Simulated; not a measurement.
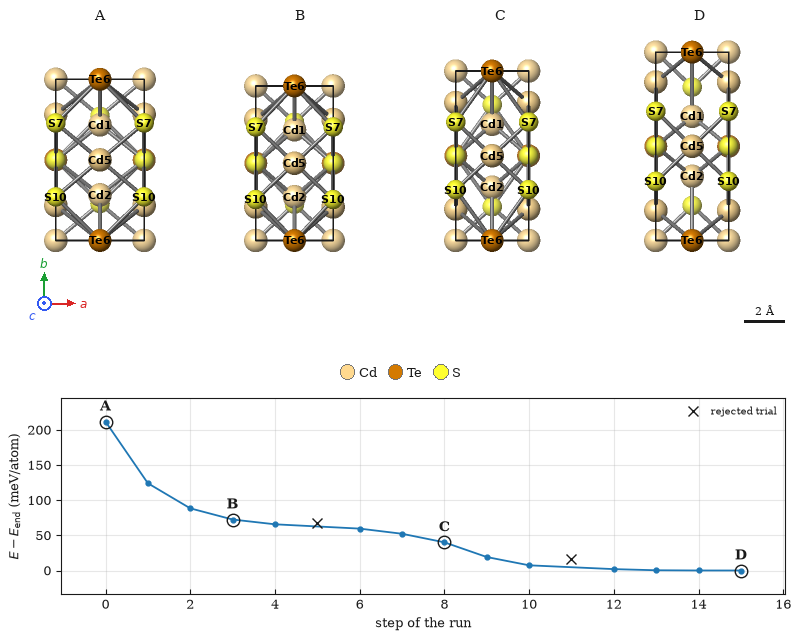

Frames of a relaxation of solid Cd5TeS4 (built on the Li5SbS4-71 type type), marked on the history of the run. A ball-and-stick model of the conventional cell (2 times the calculation's cell), seen along the c axis. Lengths and directions refer to the drawn axes.

All numbers below come from DFT, PBEsol, plane waves, PAW.

The input:
```yaml
crystal:
  lattice:
    - [-2.2316618, 4.07172459, 7.68201192]
    - [2.2316618, -4.07172459, 7.68201192]
    - [2.2316618, 4.07172459, -7.68201192]
  atoms:
    - { symbol: Cd, position: [0.393561, 0.176425, 0.217136] }
    - { symbol: Cd, position: [0.959289, 0.176425, 0.782864] }
    - { symbol: Cd, position: [0.040711, 0.823575, 0.217136] }
    - { symbol: Cd, position: [0.606439, 0.823575, 0.782864] }
    - { symbol: Cd, position: [0.5, 0.5, 0.0] }
    - { symbol: Te, position: [0.0, 0.5, 0.5] }
    - { symbol: S, position: [0.729554, 0.0, 0.729554] }
    - { symbol: S, position: [0.210396, 0.710396, 0.5] }
    - { symbol: S, position: [0.789604, 0.289604, 0.5] }
    - { symbol: S, position: [0.270446, 0.0, 0.270446] }
kpoints:
  mp_grid: { grid: [6, 6, 6] }
hamiltonian:
  xc: pbesol
scf:
  occupations: { method: fermi_dirac, width: 0.03 }
relax:
  f_tol: 0.01
  cell: {}
  max_steps: 120
output:
  write_density: true
  write_potential: true
  elf: true
  volumetric_format: npy
```

Command:
```bash
dft run input.yaml --threads 4 --pin off --max-ram 4608MiB --backend cpu --events-out ev --progress --plain --runs-dir out
```

**What happens along the run?**

The run was cut off at its time limit before the relaxation converged, so the last structure is only a point on the way. The energy falls by 212 meV per atom in 13 accepted moves (15 points after the start). Largest force component: 0.28 eV/Å at the start, 0.01 eV/Å at the end. The pressure goes from −5.78 to 0.00 GPa. The line search rejected the trial steps at points 5, 11 of the run. The largest moves relative to the cell, 0.78 Å, are those of S8 and S9. S8 goes along +c. Largest moves by element: S 0.78 Å, Cd 0.58 Å. Te stays in place. Cell: a 4.463 → 3.677 Å (−17.6 %), b 8.143 → 9.517 Å (+16.9 %), c 15.364 → 12.767 Å (−16.9 %). Volume −20.0 %. Among the contacts that change: Cd1–Te6 3.931 → 3.158 Å, Cd1–S9 2.886 → 3.352 Å, Te6–S10 3.135 → 3.510 Å, Cd5–S10 2.911 → 2.551 Å. Bond angles that change, for instance: Cd2–S7–Cd4 161.8° → 109.1°, Cd1–S8–Cd2 159.2° → 119.3°, S7–Cd2–S8 105.9° → 136.9°. The space group stays Immm (No. 71). From step 0 to 3: S atoms move most (0.41 Å), volume −15.7 %, energy −139 meV per atom. From step 3 to 8: S atoms move most (0.30 Å), volume −2.2 %, energy −32.4 meV per atom. From step 8 to 15: Cd atoms move most (0.27 Å), volume −2.9 %, energy −40.1 meV per atom.

The PBEsol relaxation behind this (10 atoms in its input) was stopped at its time limit after 5.8 min of wall time on 4 threads of Arm Neoverse V1, with a peak memory of 1.3 GiB. The host was shared with other jobs. The program was a development build.
